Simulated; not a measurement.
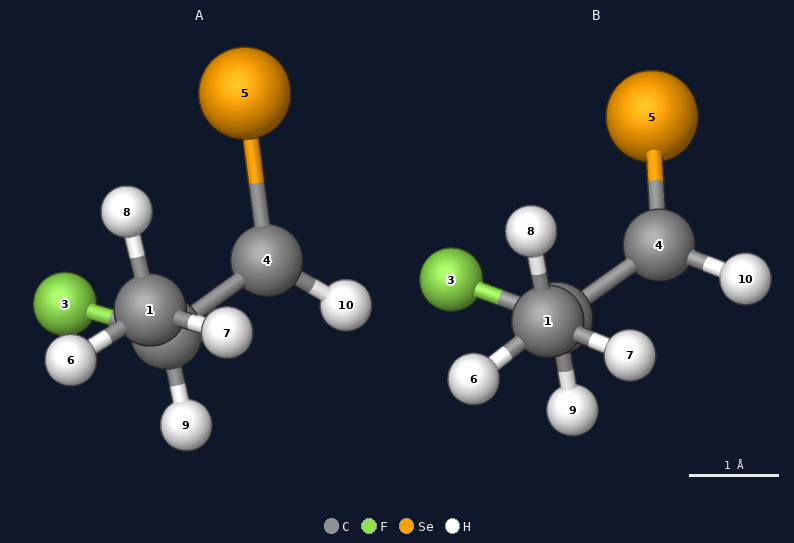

Two geometries of C3H5FSe (coarse preliminary run), drawn at one scale. One is the start of a relaxation, the other its converged end. A ball-and-stick model, seen from a free direction.

The calculation used an electronic-structure code, RKS PBE-D4/def2-SVP. Settings: force threshold 0.03 eV/Å; at most 200 steps.

**Which of the two is the end point?**

Structure B is the relaxed one. The start comes from a force field. The largest move after the best rigid fit is that of the Se atom, 1.16 Å. By element the largest moves are Se 1.16 Å, H 0.89 Å, F 0.33 Å, C 0.22 Å. Near-neighbour distances that change, for instance: C–Se 1.929 → 1.766 Å, C–C 1.459 → 1.531 Å, C–H 1.160 → 1.107 Å, C–H 1.075 → 1.121 Å. Bond angles that change, for instance: C–C–Se 112.7° → 126.3°, Se–C–H 127.4° → 120.4°, C–C–H 119.2° → 113.3°. Among other motions, groups turn about C–C by about 55°. Over 9 geometry steps the energy falls by 18.9 kcal/mol. The largest force component goes from 3.9 to 0.017 eV/Å. Cost: 11 s on 4 threads of Arm Neoverse V2, on a shared host.
